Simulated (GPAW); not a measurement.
# Eigenchannels: Rh chain with one B atom in line

The transmission of a Rh chain with one B atom in line is taken apart here into eigenchannels, independent ways through the junction (PBE in GPAW, DZP basis). They are numbered by size at each energy, so that one number can stand for different waves at different energies. At some energies further channels pass something, which are left out here. The atoms stand where they were built, without relaxation. Both spins are treated alike.

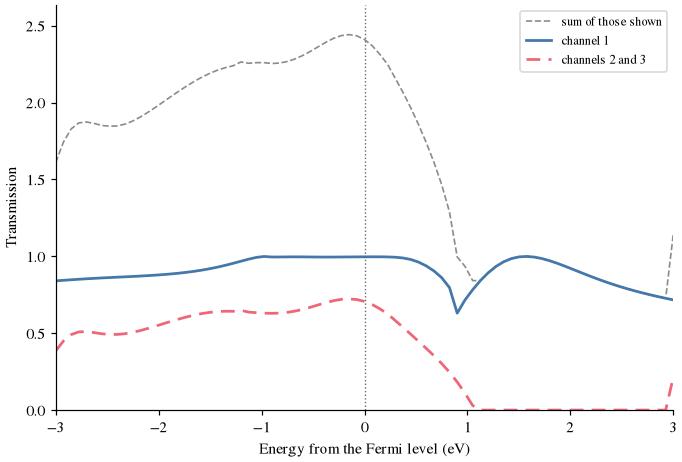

At the Fermi level channel 1, channel 2 and channel 3 pass 1.00, 0.71 and 0.71 of an electron wave for each spin. The leads are straight, evenly spaced chains, which a free chain of such atoms needn't be.

Unless a measurement is named, the values are calculated.

Run time: 1.9 min on 1 thread of AMD EPYC 9R45 (Zen 5), shared host (GPAW, transmission, PBE, LCAO, BRh14, 15 atoms, k-mesh 1×1×3, basis dzp, transverse mesh 1×1).
